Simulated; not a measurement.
# Si on the N site in BN: how the atoms around it move

Si on the N site in BN, a crystal with space group P6₃mc: charge state +1, in a supercell of 128 atoms. The atoms were relaxed with r²SCAN.

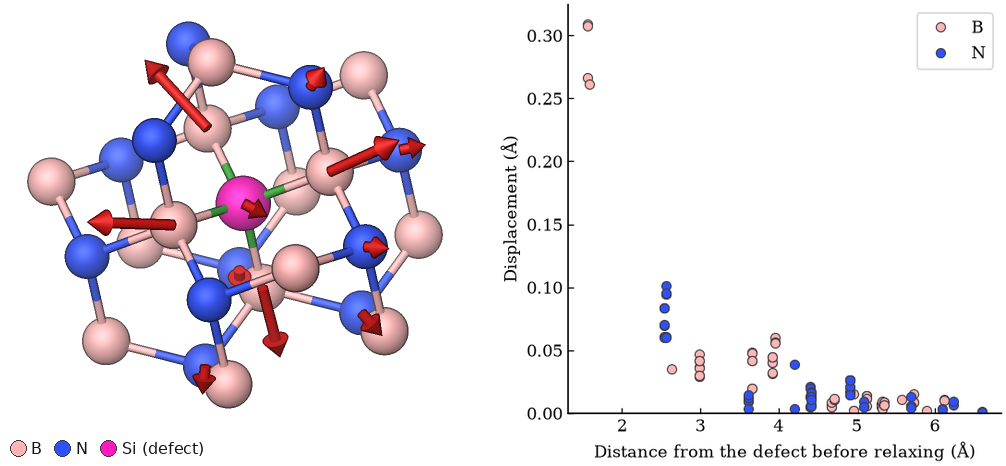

Left: the surroundings of the defect before relaxing, with arrows 5 times as long as the displacements. Right: how far each other atom moves.

The nearest neighbours of the Si atom are four B. Their distance from it grows from 1.56 to 1.85 Å on average. They don't all do so alike: afterwards they lie between 1.78 and 1.91 Å away. The largest displacement of another atom is 0.31 Å; beyond 4.9 Å, half the shortest distance between a defect and its periodic image, no atom moves by more than 0.02 Å.

The run (relaxation of atoms, r2SCAN, SiB64N63, 128 atoms, charge +1, k-mesh 1×1×1, cutoff 500 eV) took 7.6 min on 4 threads of Arm Neoverse V1, shared host.
